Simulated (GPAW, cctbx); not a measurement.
# How the cutoff changes the density of AgO

AgO (space group F4̄3m, No. 216); a = 5.045 Å. Three structure factors of the conventional cell, by PBE in GPAW, with cutoffs from 300 eV to 750 eV on a 6 × 6 × 6 mesh. The geometry is the one relaxed with PBE.

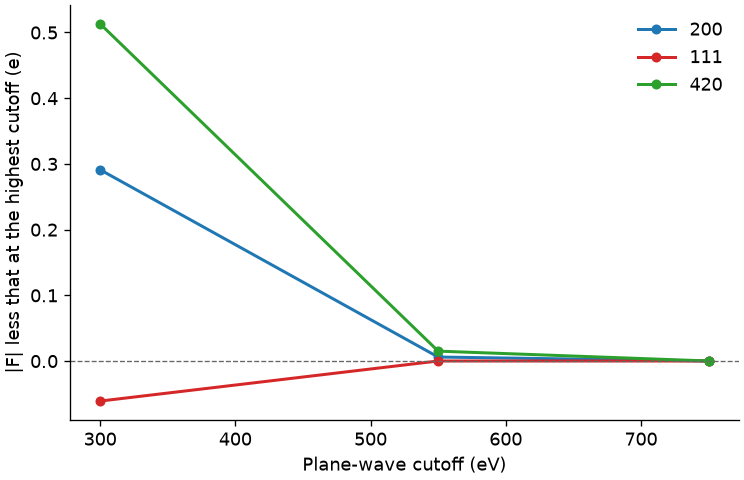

At 300 eV the worst of the three is off by 0.513 e from the last run. From 550 eV on, all three stay within 0.02 e of it. Bonding changes these structure factors by 1.18, 0.31 and 0.23 e, against which the error of the coarsest run isn't small.

Unless a measurement is named, the values are calculated.

What the underlying runs cost (AgO), on shared hosts:

| program | run | level | atoms | k-mesh | cutoff | hardware | runs | wall time |
| --- | --- | --- | --- | --- | --- | --- | --- | --- |
| GPAW | SCF and density | PBE | 2 | 6×6×6 | 550 eV | 4 MPI ranks of Arm Neoverse V1 | 1 | 5.2 s |
| cctbx | structure factors | – | – | – | – | 1 thread of Arm Neoverse V1 | 3 | 0.29 to 0.37 s each |
| GPAW | SCF and density | PBE | 2 | 6×6×6 | 300 eV | 4 MPI ranks of Arm Neoverse V1 | 1 | 4.1 s |
| GPAW | SCF and density | PBE | 2 | 6×6×6 | 750 eV | 4 MPI ranks of Arm Neoverse V1 | 1 | 6.7 s |

Each time is that of one step. Some steps read the files of earlier runs, which need not all be listed here.
